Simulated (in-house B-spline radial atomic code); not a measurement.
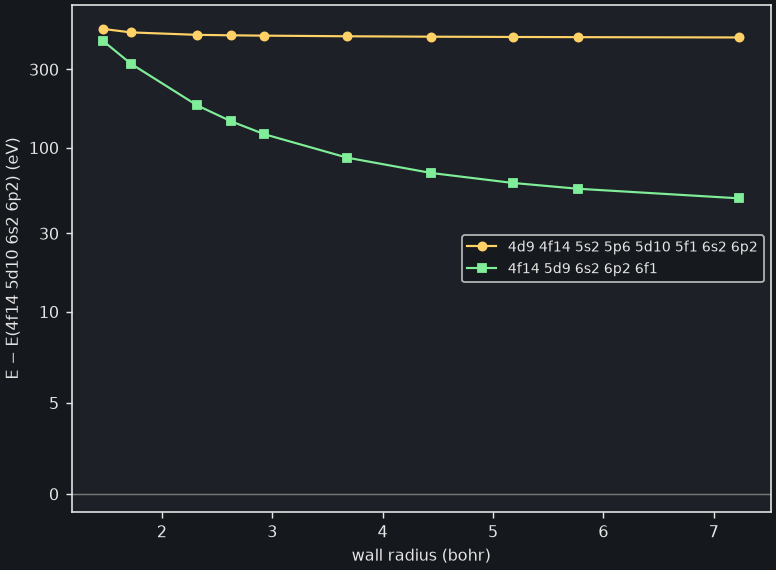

System: Bi⁺ (Z = 83, 82 electrons), configuration [Xe] 4f14 5d10 6s2 6p2 (high spin). It is put inside a hard spherical wall of varying radius. Level of theory: scalar-relativistic (spin-free one-electron X2C) Hartree-Fock, spin-polarised, average of configuration, Fermi nucleus, hard spherical wall, basis-set limit. Computed with an in-house B-spline radial code. The plot shows the energy of other fillings against the starting one at the same radius, on a scale that is linear within ±10 eV and logarithmic beyond.

Which of the fillings is lower at each radius?

Against 4f14 5d10 6s2 6p2: 4d9 4f14 5s2 5p6 5d10 5f1 6s2 6p2 lies 470.2 eV above it at 7.23 bohr and never crosses it, ending at 529.8 eV at 1.47 bohr; 4f14 5d9 6s2 6p2 6f1 lies 49.1 eV above it at 7.23 bohr and never crosses it, ending at 446.5 eV at 1.47 bohr. At the tightest wall the lowest of the fillings run is 4f14 5d10 6s2 6p2; others weren't tried.

Timing: 30 timed runs behind this took 0.26 to 0.59 s of wall time each (median 0.33 s), on one thread (processor not recorded).
